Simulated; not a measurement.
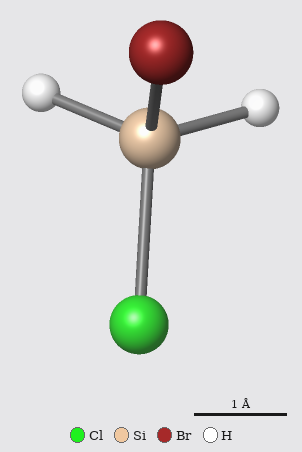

SiH2BrCl (coarse preliminary run), before the relaxation. Style: ball-and-stick. Shown from a free direction.

The start comes from a force field.

Computed with an electronic-structure code, RKS PBE-D4/def2-SVP.

Input
```yaml
crystal:
  periodic: [false, false, false]
  atoms:
    - {symbol: Cl, position_ang: [-0.903200, -0.539800, 1.670800]}
    - {symbol: Si, position_ang: [0.127400, -0.074400, -0.026000]}
    - {symbol: Br, position_ang: [-1.028100, 1.348600, -1.303900]}
    - {symbol: H, position_ang: [0.431100, -1.332500, -0.761700]}
    - {symbol: H, position_ang: [1.422700, 0.524400, 0.379500]}
basis:
  gaussian: {orbitals: def2-SVP}
hamiltonian: {xc: pbe, dispersion: d4}
relax: {f_tol: 0.03, max_steps: 200}
```

Q: Predict the outcome.

A: The largest moves after the best rigid fit, 0.057 Å, are those of H4 and H5. Largest moves by element: H 0.057 Å, Br 0.035 Å, Cl 0.031 Å, Si 0.028 Å. Near-neighbour distances that change, for instance: Cl1–Si2 2.039 → 2.071 Å, Si2–H5 1.484 → 1.497 Å, Si2–H4 1.489 → 1.497 Å. Among the angles between lasting bonds that change: H4–Si2–H5 107.3° → 112.2°, Br3–Si2–H4 111.2° → 108.2°. Over 2 geometry steps the energy falls by 2.94 kJ/mol. Largest force component: 0.49 eV/Å at the start, 0.027 eV/Å at the end. The run took of the order of 7 core-seconds on a shared host.

Final geometry:

```xyz
5

Cl   -0.9192   -0.5538    1.6932
Si    0.1513   -0.0855   -0.0171
Br   -0.9995    1.3277   -1.3047
H     0.3869   -1.3427   -0.7957
H     1.4304    0.5806    0.3829
```

The end point in the same view:

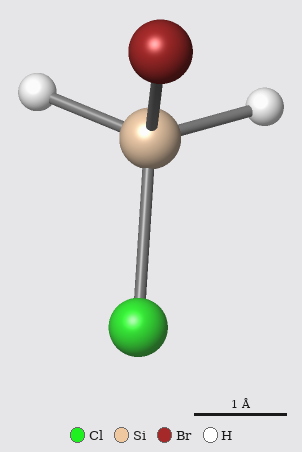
